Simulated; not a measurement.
A series of calculations on CH8BNO

## 1. Relaxation

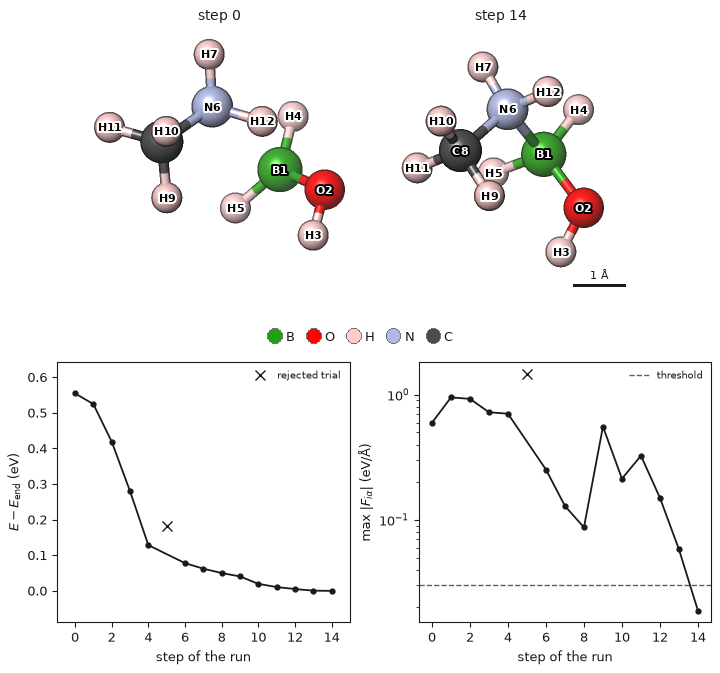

First and last geometry of a relaxation of CH8BNO, with the history of the run. Style: ball-and-stick. Shown from a free direction.

The run was meant to prepare an end point of a later path (reaction) calculation, from a guessed geometry; whether the relaxed structure still is that end point isn't judged here.

Level of theory: RKS B3LYP-D4/6-31G*.

Input file:
```yaml
crystal:
  periodic: [false, false, false]
  atoms:
    - { symbol: B, position_ang: [0.233565, -0.562499, 0.2053] }
    - { symbol: O, position_ang: [-0.58476, -0.480665, 1.324809] }
    - { symbol: H, position_ang: [-1.518876, -0.425656, 1.073586] }
    - { symbol: H, position_ang: [1.395141, -0.733098, 0.414881] }
    - { symbol: H, position_ang: [-0.245895, -0.592534, -0.892243] }
    - { symbol: "N", position_ang: [0.389759, 2.152063, 0.566537] }
    - { symbol: H, position_ang: [1.235123, 2.637596, 0.860687] }
    - { symbol: C, position_ang: [-0.590857, 3.095233, 0.03011] }
    - { symbol: H, position_ang: [-1.488984, 2.542173, -0.26895] }
    - { symbol: H, position_ang: [-0.902102, 3.897802, 0.720449] }
    - { symbol: H, position_ang: [-0.185094, 3.565923, -0.871618] }
    - { symbol: H, position_ang: [0.014981, 1.651162, 1.392553] }
basis:
  gaussian: { orbitals: "6-31G*" }
hamiltonian:
  xc: b3lyp
  dispersion: d4
relax:
  f_tol: 0.03
  max_steps: 50
```

Launched with:
```bash
dft run input.yaml --threads 1 --pin off --max-ram 2048MiB --backend cpu --events-out ev --progress --plain --runs-dir out
```

> What do the curves and the structures tell?

It converged. The atom that moves furthest after the best rigid fit is H11 (1.06 Å). By element the largest moves are H 1.06 Å, B 0.75 Å, O 0.59 Å, C 0.43 Å, N 0.34 Å. Among the contacts that change: B1–N6 2.743 → 1.707 Å, B1–O2 1.389 → 1.438 Å, B1–H4 1.193 → 1.217 Å, B1–H5 1.198 → 1.220 Å. New bonds form, among them: B1–N6 (2.74 → 1.71 Å). Bond angles that change, for instance: H4–B1–H5 123.2° → 114.8°, O2–B1–H5 120.3° → 116.8°, N6–C8–H10 115.4° → 112.3°. After 13 accepted moves (14 points after the start) the energy has fallen by 0.555 eV. Largest force component: 0.6 eV/Å at the start, 0.019 eV/Å at the end. The line search rejected the trial step at point 5 of the run, counted from 0.

Limits of the set-up: the start holds two separate molecules, 2.2 Å apart at their closest, whose relative position is a soft coordinate.

## 2. Relaxation

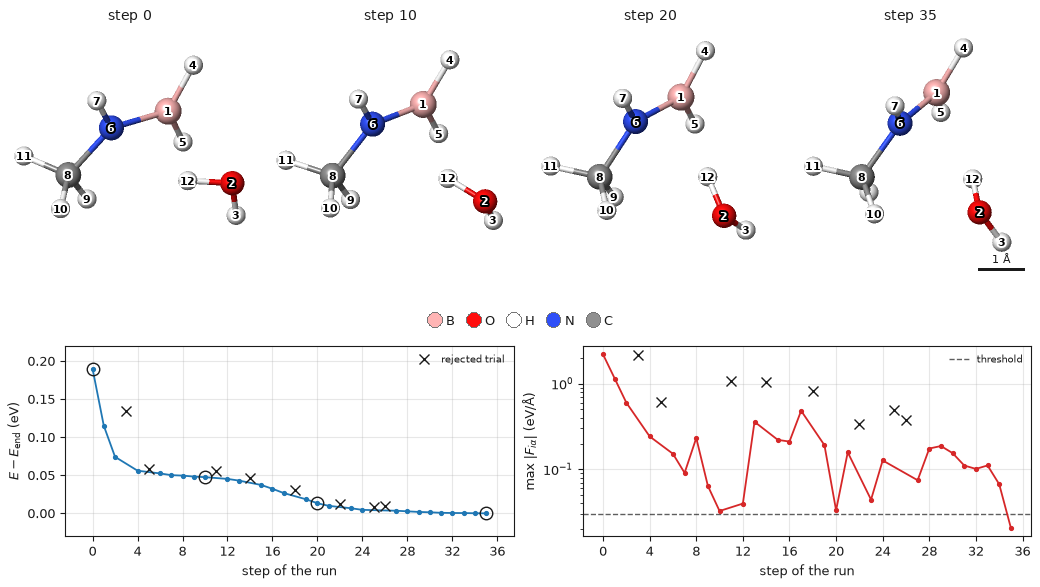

Frames of a relaxation of CH₈BNO, marked on the history of the run. A ball-and-stick model, seen at a tilt.

The run was meant to prepare an end point of a later path (reaction) calculation, from a guessed geometry; whether the relaxed structure still is that end point isn't judged here.

These are results of RKS B3LYP-D4/6-31G*, not measurements.

Input file:
```yaml
crystal:
  periodic: [false, false, false]
  atoms:
    - { symbol: B, position_ang: [0.396398, 0.408002, -0.227786] }
    - { symbol: O, position_ang: [-0.562194, -0.17386, 2.133006] }
    - { symbol: H, position_ang: [-1.47866, -0.261139, 1.825428] }
    - { symbol: H, position_ang: [1.380538, -0.258627, -0.123634] }
    - { symbol: H, position_ang: [-0.62935, 0.019139, -0.705765] }
    - { symbol: "N", position_ang: [0.487306, 1.836066, 0.126711] }
    - { symbol: H, position_ang: [1.367843, 2.192055, 0.47795] }
    - { symbol: C, position_ang: [-0.509303, 2.855114, -0.16006] }
    - { symbol: H, position_ang: [-1.38266, 2.371896, -0.606909] }
    - { symbol: H, position_ang: [-0.834065, 3.381644, 0.749087] }
    - { symbol: H, position_ang: [-0.140022, 3.608392, -0.868028] }
    - { symbol: H, position_ang: [-0.343832, 0.768818, 1.9361] }
basis:
  gaussian: { orbitals: "6-31G*" }
hamiltonian:
  xc: b3lyp
  dispersion: d4
relax:
  f_tol: 0.03
  max_steps: 50
```

Command:
```bash
dft run input.yaml --threads 1 --pin off --max-ram 2048MiB --backend cpu --events-out ev --progress --plain --runs-dir out
```

Question: What happens along the run?

Answer: After 27 accepted moves (35 points after the start) the energy has fallen by 0.190 eV. Largest force component: 2.2 eV/Å at the start, 0.021 eV/Å at the end. The line search rejected the trial steps at points 3, 5, 11, 14, 18, 22, 25, 26 of the run, counted from 0. The largest move after the best rigid fit is that of O2, 1.13 Å. Largest moves by element: O 1.13 Å, H 1.00 Å, B 0.60 Å, C 0.30 Å, N 0.26 Å. Near-neighbour distances that change, for instance: B1–N6 1.474 → 1.394 Å, O2–H12 0.987 → 0.972 Å, N6–C8 1.454 → 1.461 Å, C8–H10 1.100 → 1.095 Å. From step 0 to 10: O2 moves most (0.50 Å), energy −0.142 eV. From step 10 to 20: O2 moves most (0.56 Å), energy −0.034 eV. From step 20 to 35: H3 moves most (0.56 Å), energy −0.013 eV.

Limits of the set-up: the start holds two separate molecules, 2.3 Å apart at their closest, whose relative position is a soft coordinate.

## 3. Path

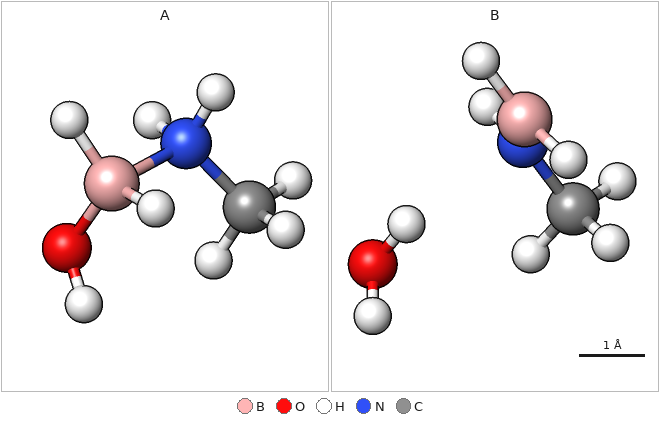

The two relaxed end points of a path for CH8BNO. A ball-and-stick model, seen at a tilt.

Method: RKS B3LYP-D4/6-31G*.

Settings: 9 movable images; climbing image; force threshold 0.03 eV/Å; iteration limit 46.

Start:
```xyz
12

B     0.2540    0.1829    0.3475
O    -0.9721   -0.2112    0.9866
H    -1.6615   -0.3474    0.3258
H     1.2539   -0.2610    0.8805
H     0.2706    0.1571   -0.8724
N     0.4109    1.8480    0.6868
H     1.3210    2.1670    0.3520
C    -0.6808    2.6841    0.1412
H    -1.6203    2.2698    0.5105
H    -0.5896    3.7334    0.4403
H    -0.6596    2.6044   -0.9478
H     0.4255    1.9204    1.7053
```

End:
```xyz
12

B     1.0575    0.5559   -0.4218
O    -1.4521    0.7227    2.3574
H    -2.1954    0.1970    2.0269
H     1.9883   -0.0274    0.0516
H     0.5308    0.2074   -1.4390
N     0.5528    1.6683    0.2493
H     1.0158    1.9889    1.0939
C    -0.5362    2.5451   -0.1760
H    -0.9661    2.1484   -1.0986
H    -1.3131    2.5867    0.5944
H    -0.1730    3.5610   -0.3716
H    -0.7574    0.5934    1.6897
```

Predict the minimum-energy path and its barrier.

The highest point, image 4, lies 26.3 kcal/mol above the start and 13.3 kcal/mol above the end; the end is at +13.0 kcal/mol relative to the start. Breaking: B1–O2 (1.44 → 1.65 at the top → 3.75 Å), N6–H12 (1.02 → 1.41 at the top → 2.22 Å). Forming: O2–H12 (2.65 → 1.16 at the top → 0.97 Å). The band converged in 23 iterations, with a climbing image at the top. At the top, the vibrational analysis gives one imaginary mode (1137i cm⁻¹), as a transition state must have.

Energies of the converged images:

```json
{"image": "0", "path (Å)": "0.00", "E (kcal/mol)": "0.0"}
{"image": "1", "path (Å)": "0.76", "E (kcal/mol)": "0.6"}
{"image": "2", "path (Å)": "1.52", "E (kcal/mol)": "1.7"}
{"image": "3", "path (Å)": "2.28", "E (kcal/mol)": "3.4"}
{"image": "4", "path (Å)": "3.04", "E (kcal/mol)": "26.3"}
{"image": "5", "path (Å)": "3.74", "E (kcal/mol)": "18.6"}
{"image": "6", "path (Å)": "4.45", "E (kcal/mol)": "14.7"}
{"image": "7", "path (Å)": "5.15", "E (kcal/mol)": "14.2"}
{"image": "8", "path (Å)": "5.85", "E (kcal/mol)": "13.7"}
{"image": "9", "path (Å)": "6.55", "E (kcal/mol)": "13.2"}
{"image": "10", "path (Å)": "7.26", "E (kcal/mol)": "13.0"}
```

The geometry at the top of the path:

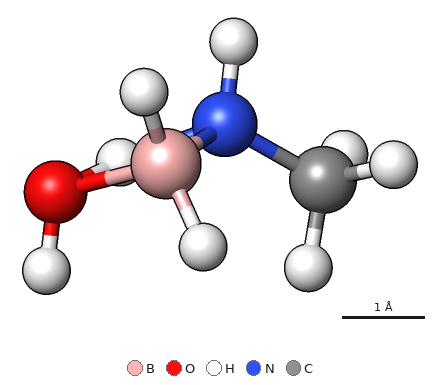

Cost: 10 min on 1 thread of Arm Neoverse V1, on a shared host, peak memory 0.15 GiB.
